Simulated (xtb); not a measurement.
# C₃H₉B: geometry relaxation (part 1 of 3)

The run: geometry relaxation of C₃H₉B (BH2(iPr)). Method and program: GFN2-xTB, ALPB solvent ether (xtb 6.7.1).

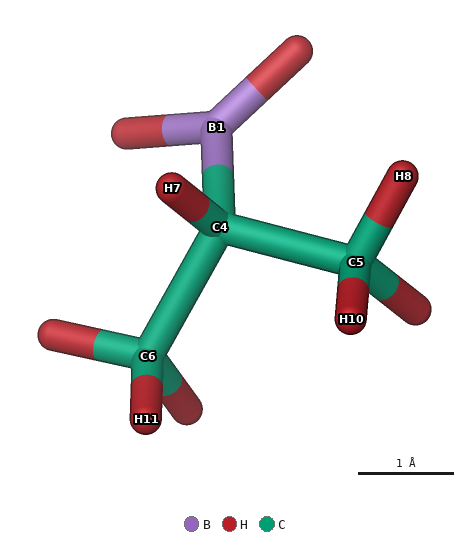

Fig. 1: The starting structure (stick view, seen at a tilt; atoms are numbered from 1 in the order of the input).

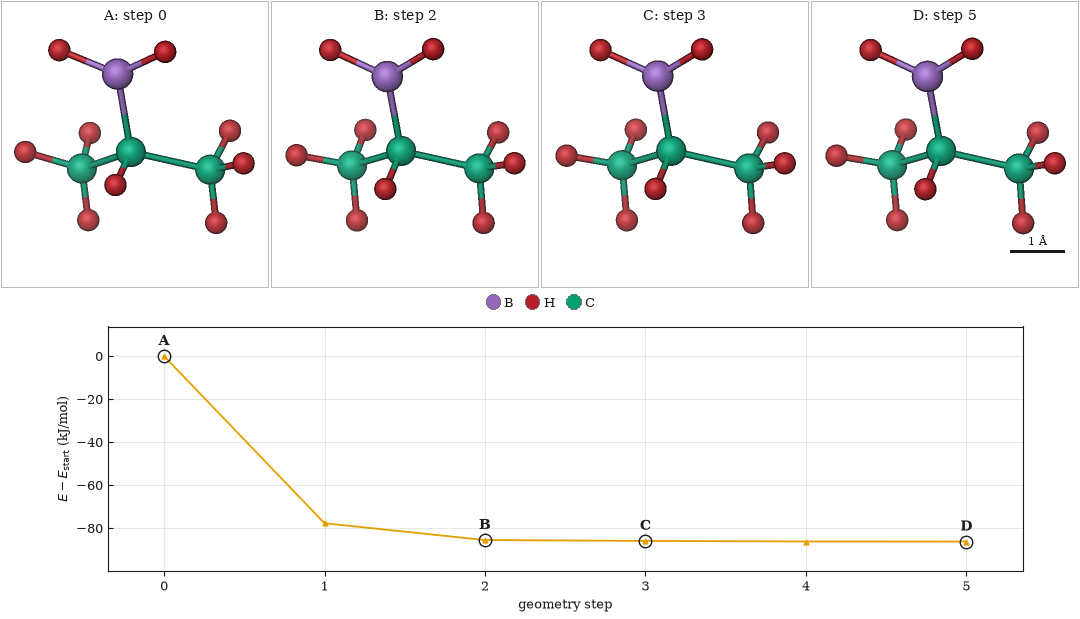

Fig. 2: Frames of the relaxation (ball-and-stick view, seen at a tilt) above the curves, on which the letters mark them (steps are counted from 0).

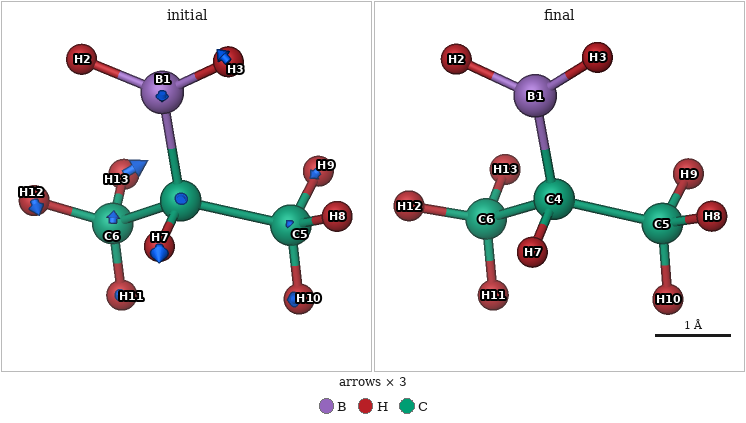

Fig. 3: Before (left) and after (right) the relaxation, at one scale (ball-and-stick view, seen at a tilt). The blue arrows give the displacements, magnified 3 times. The atom that moves furthest after the best rigid fit is H13 (0.13 Å). Largest moves by element: H 0.13 Å, C 0.06 Å, B 0.05 Å. Among the contacts that change: C4–H7 0.942 → 1.102 Å, B1–C4 1.622 → 1.573 Å, C5–H9 1.136 → 1.088 Å, C5–H10 1.050 → 1.090 Å. Among the angles that change: H12–C6–H13 96.7° → 108.1°, H2–B1–H3 128.7° → 120.2°, H11–C6–H12 115.9° → 108.4°. After 5 geometry steps the energy has fallen by 86.2 kJ/mol. (Atoms are counted from 1 in the order of the input.)

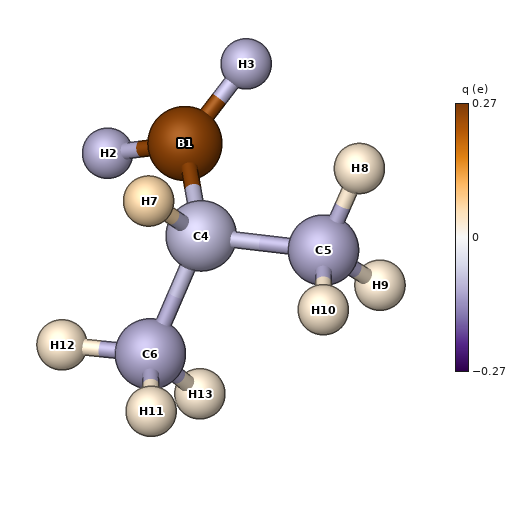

Fig. 4: Mulliken charges, as the colour of each atom (ball-and-stick view, seen at a tilt; atoms are numbered from 1 in the order of the input). By element: B +0.25, H −0.10 to +0.06 and C −0.11 to −0.09 e.

The input that produced these results follows, with the program's output.

### Input file (geo.gen)
```
13 C
 B H C
   1  1      1.20758600      1.20337800     -0.07154500
   2  2      1.68513500      1.48841500      0.97128600
   3  2      1.34548000      1.72587400     -1.10121400
   4  3      0.36885100     -0.18383800     -0.11300800
   5  3     -0.76093800     -0.28106400     -1.20905800
   6  3     -0.28290100     -0.58816800      1.26614400
   7  2      1.01374900     -0.85373100     -0.26633100
   8  2     -0.31682400     -0.09524100     -2.16258800
   9  2     -1.55529800      0.51406900     -1.04415300
  10  2     -1.18752600     -1.23900400     -1.25594500
  11  2     -0.78381600     -1.51456800      1.25525500
  12  2      0.46628700     -0.44541000      2.09221800
  13  2     -1.00074000      0.11105500      1.62721600
```

### File input.inp
```
$fix
   atoms: 2,8
$end
```

Run as:
```bash
xtb geo.gen -o lax -I input.inp --pop --dipole --alpb ether > out.txt 2> xtb.err
```

### The program's output
```
* xtb version 6.7.1
   ID    Z sym.   atoms
    1    5 B      1
    2    1 H      2, 3, 7-13
    3    6 C      4-6

           -------------------------------------------------
          |                Calculation Setup                |
           -------------------------------------------------

          program call               : xtb geo.gen -o lax -I input.inp --pop --dipole --alpb ether
          coordinate file            : geo.gen
          omp threads                :                     1

           -------------------------------------------------
          |                 G F N 2 - x T B                 |
           -------------------------------------------------

      * Hamiltonian:
        H0-scaling (s, p, d)           1.850000    2.230000    2.230000
        zeta-weighting                 0.500000
      * Dispersion:
        s8                             2.700000
        a1                             0.520000
        a2                             5.000000
        s9                             5.000000
      * Repulsion:
        kExp                           1.500000    1.000000
        rExp                           1.000000
      * Coulomb:
        alpha                          2.000000
        third order                    shell-resolved
        anisotropic                    true
        a3                             3.000000
        a5                             4.000000
        cn-shift                       1.200000
        cn-exp                         4.000000
        max-rad                        5.000000

      * Solvation model:               ALPB
        Solvent                        ether
        Parameter file                 internal GFN2-xTB/ALPB
        Dielectric constant                4.3300E+00
        Reference state                gsolv [1 M gas/solution]
        Free energy shift                  4.9534E-03 Eh       3.1083E+00 kcal/mol
        Temperature                        2.9815E+02 K
        Density                            7.1300E-01 kg/L
        Solvent mass                       7.4120E+01 g/mol
        Interaction kernel             P16
        Born radius scaling (c1)           1.5847E+00
        Born radii integrator          GBOBC
        Born offset                        0.0000E+00 a0       0.0000E+00 AA
        H-bond correction              true
        Ion screening                  false
        Surface tension                    1.0000E-05 Eh       1.5569E+01 dyn/cm
        Grid points                               230 per atom

          ...................................................
          :                      SETUP                      :
          :.................................................:
          :  # basis functions                  25          :
          :  # atomic orbitals                  25          :
          :  # shells                           17          :
          :  # electrons                        24          :
          :  max. iterations                   250          :
          :  Hamiltonian                  GFN2-xTB          :
          :  restarted?                      false          :
          :  GBSA solvation                   true          :
          :  PC potential                    false          :
          :  electronic temp.          300.0000000     K    :
          :  accuracy                    1.0000000          :
          :  -> integral cutoff          0.2500000E+02      :
          :  -> integral neglect         0.1000000E-07      :
          :  -> SCF convergence          0.1000000E-05 Eh   :
          :  -> wf. convergence          0.1000000E-03 e    :
          :  Broyden damping             0.4000000          :
          :  net charge                          0          :
          :  unpaired electrons                  0          :
          ...................................................

 iter      E             dE          RMSdq      gap      omega  full diag
   1    -12.2583353 -0.122583E+02  0.713E+00    5.49       0.0  T
   2    -12.3983455 -0.140010E+00  0.488E+00    2.98       1.0  T
   3    -12.4010731 -0.272759E-02  0.224E+00    4.19       1.0  T
   4    -12.4069352 -0.586212E-02  0.705E-01    3.55       1.0  T
   5    -12.4121041 -0.516891E-02  0.265E-01    3.95       1.0  T
   6    -12.4123996 -0.295505E-03  0.966E-02    3.83       1.0  T
   7    -12.4124558 -0.562195E-04  0.232E-02    3.86       1.2  T
   8    -12.4124607 -0.484666E-05  0.995E-03    3.84       2.8  T
   9    -12.4124617 -0.104106E-05  0.293E-03    3.85       9.5  T
  10    -12.4124618 -0.113526E-06  0.661E-04    3.85      41.9  T
  11    -12.4124618 -0.803036E-09  0.175E-04    3.85     158.4  T

   *** convergence criteria satisfied after 11 iterations ***

         #    Occupation            Energy/Eh            Energy/eV
      -------------------------------------------------------------
         1        2.0000           -0.6021140             -16.3844
       ...           ...                  ...                  ...
         6        2.0000           -0.4742550             -12.9051
         7        2.0000           -0.4710734             -12.8186
         8        2.0000           -0.4523578             -12.3093
         9        2.0000           -0.4350421             -11.8381
        10        2.0000           -0.4259345             -11.5903
        11        2.0000           -0.4179917             -11.3741
        12        2.0000           -0.3963869             -10.7862 (HOMO)
        13                         -0.2549864              -6.9385 (LUMO)
        14                          0.0641060               1.7444
        15                          0.0735267               2.0008
        16                          0.1320945               3.5945
        17                          0.1447631               3.9392
       ...                                ...                  ...
        25                          0.5600135              15.2387
      -------------------------------------------------------------
                  HL-Gap            0.1414005 Eh            3.8477 eV
             Fermi-level           -0.3256866 Eh           -8.8624 eV

 SCC (total)                   0 d,  0 h,  0 min,  0.004 sec
 SCC setup                      ...        0 min,  0.000 sec (  6.135%)
 Dispersion                     ...        0 min,  0.000 sec (  1.162%)
 classical contributions        ...        0 min,  0.000 sec (  0.242%)
 integral evaluation            ...        0 min,  0.000 sec ( 11.020%)
 iterations                     ...        0 min,  0.002 sec ( 53.295%)
 molecular gradient             ...        0 min,  0.001 sec ( 26.394%)
 printout                       ...        0 min,  0.000 sec (  1.438%)

         :::::::::::::::::::::::::::::::::::::::::::::::::::::
         ::                     SUMMARY                     ::
         :::::::::::::::::::::::::::::::::::::::::::::::::::::
         :: total energy             -12.199630575428 Eh    ::
         :: w/o Gsasa/hb/shift       -12.193112833997 Eh    ::
         :: gradient norm              0.242692423326 Eh/a0 ::
         :: HOMO-LUMO gap              3.847703224313 eV    ::
         ::.................................................::
         :: SCC energy               -12.412454839017 Eh    ::
         :: -> isotropic ES            0.021196054891 Eh    ::
         :: -> anisotropic ES          0.006670576934 Eh    ::
         :: -> anisotropic XC          0.005523276944 Eh    ::
         :: -> dispersion             -0.005819940934 Eh    ::
         :: -> Gsolv                  -0.006659115782 Eh    ::
         ::    -> Gelec               -0.000141374351 Eh    ::
         ::    -> Gsasa               -0.010738942378 Eh    ::
         ::    -> Ghb                 -0.000732236630 Eh    ::
         ::    -> Gshift               0.004953437577 Eh    ::
         :: repulsion energy           0.212824263588 Eh    ::
         :: add. restraining           0.000000000000 Eh    ::
         :: total charge               0.000000000000 e     ::
         :::::::::::::::::::::::::::::::::::::::::::::::::::::

      -----------------------------------------------------------
     |                   =====================                   |
     |                        A N C O P T                        |
     |                   =====================                   |
     |               Approximate Normal Coordinate               |
     |                Rational Function Optimizer                |
      -----------------------------------------------------------

          ...................................................
          :                      SETUP                      :
          :.................................................:
          :   optimization level               lax          :
          :   max. optcycles                   200          :
          :   ANC micro-cycles                  20          :
          :   degrees of freedom                30          :
          :.................................................:
          :   RF solver                   davidson          :
          :   write xtbopt.log                true          :
          :   linear?                        false          :
          :   energy convergence         0.2000000E-04 Eh   :
          :   grad. convergence          0.2500000E-02 Eh/α :
          :   maximum RF displ.          1.0000000          :
          :   Hlow (freq-cutoff)         0.1000000E-01      :
          :   Hmax (freq-cutoff)         5.0000000          :
          :   S6 in model hess.         20.0000000          :
          ...................................................

generating ANC from exact Hessian ...
Using Lindh-Hessian (1995)
 Shifting diagonal of input Hessian by    8.1845507008289631E-003
 Lowest  eigenvalues of input Hessian
   -0.000000   -0.000000    0.000000    0.000000    0.000000    0.000000
    0.000000    0.000000    0.000000    0.010000    0.013158    0.015953
    0.017572    0.021785    0.033075    0.040598    0.043010    0.054674
 Highest eigenvalues
    0.990996    1.023387    1.149793    1.207352    1.244088    1.454221

........................................................................
.............................. CYCLE    1 ..............................
........................................................................

 iter      E             dE          RMSdq      gap      omega  full diag
   1    -12.4124618 -0.124125E+02  0.554E-05    3.85       0.0  T
   2    -12.4124618 -0.393765E-10  0.276E-05    3.85    1004.3  T
   3    -12.4124618 -0.842348E-11  0.724E-06    3.85    3829.2  T
     SCC iter.                  ...        0 min,  0.001 sec
     gradient                   ...        0 min,  0.001 sec
 * total energy  :   -12.1996306 Eh     change       -0.3874110E-09 Eh
   gradient norm :     0.2420164 Eh/α   predicted     0.0000000E+00 (-100.00%)
   displ. norm   :     0.3034523 α      lambda       -0.5027775E-01
   maximum displ.:     0.1450967 α      in ANC's #30, #16, #12, ...

........................................................................
.............................. CYCLE    2 ..............................
........................................................................

 iter      E             dE          RMSdq      gap      omega  full diag
   1    -12.4110430 -0.124110E+02  0.512E-01    3.87       0.0  T
   2    -12.4112142 -0.171198E-03  0.294E-01    3.94       1.0  T
   3    -12.4111857  0.284794E-04  0.101E-01    3.88       1.0  T
   4    -12.4112387 -0.529700E-04  0.154E-02    3.92       1.8  T
   5    -12.4112396 -0.908608E-06  0.759E-03    3.91       3.7  T
   6    -12.4112396 -0.205408E-07  0.167E-03    3.91      16.6  T
   7    -12.4112396 -0.176380E-08  0.456E-04    3.91      60.8  T
   8    -12.4112396 -0.740883E-10  0.107E-04    3.91     258.7  T
     SCC iter.                  ...        0 min,  0.001 sec
     gradient                   ...        0 min,  0.001 sec
 * total energy  :   -12.2292216 Eh     change       -0.2959099E-01 Eh
   gradient norm :     0.0547675 Eh/α   predicted    -0.2745374E-01 (  -7.22%)
   displ. norm   :     0.1888571 α      lambda       -0.5097019E-02
   maximum displ.:     0.0883600 α      in ANC's #4, #10, #15, ...

........................................................................
.............................. CYCLE    3 ..............................
........................................................................

 iter      E             dE          RMSdq      gap      omega  full diag
   1    -12.4117414 -0.124117E+02  0.346E-01    3.95       0.0  T
   2    -12.4117631 -0.217187E-04  0.208E-01    3.97       1.0  T
   3    -12.4117524  0.106609E-04  0.435E-02    3.95       1.0  T
   4    -12.4117678 -0.153616E-04  0.921E-03    3.97       3.0  T
   5    -12.4117679 -0.736033E-07  0.440E-03    3.96       6.3  T
   6    -12.4117679 -0.456490E-08  0.478E-04    3.96      58.0  T
   7    -12.4117679 -0.115488E-09  0.262E-04    3.96     105.8  T
     SCC iter.                  ...        0 min,  0.001 sec
     gradient                   ...        0 min,  0.001 sec
 * total energy  :   -12.2321977 Eh     change       -0.2976174E-02 Eh
   gradient norm :     0.0144431 Eh/α   predicted    -0.2639407E-02 ( -11.32%)
   displ. norm   :     0.0980847 α      lambda       -0.5585781E-03
   maximum displ.:     0.0415930 α      in ANC's #8, #10, #5, ...

........................................................................
.............................. CYCLE    4 ..............................
........................................................................
```

Timing: the xtb run behind this (13 atoms in its input) needed 0.05 s (wall time) on one thread of Arm Neoverse V1. The host was shared, so the time is rough.
